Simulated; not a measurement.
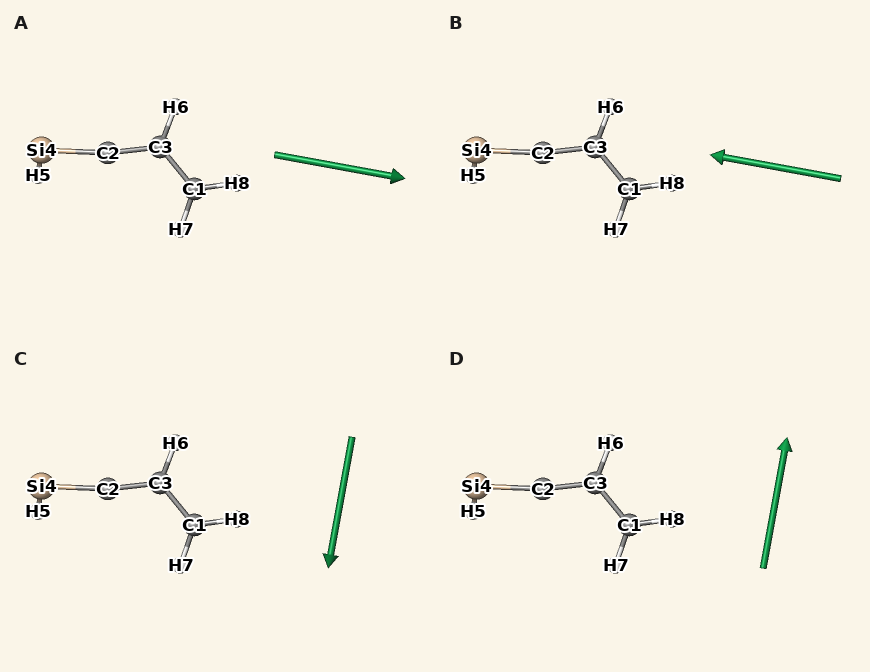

The same molecule four times, each with an arrow. The computed structure is the end point of a PBE0-D4/def2-TZVP optimisation. No frequency run is at hand to confirm it as a minimum. Properties computed with RKS PBE0-D4/def2-TZVP.

Which arrow points along the dipole moment, from the negative to the positive end?

Answer. A. The dipole moment is 1.59 D; it points from the side of Si4, H5 to the side of H8 (the outermost atoms at the two ends).

Run time: the PBE0-D4/def2-TZVP run behind this (8 atoms in its input) took 31 s on 2 threads of Arm Neoverse V2. The host was shared with other jobs. The program was a development build.
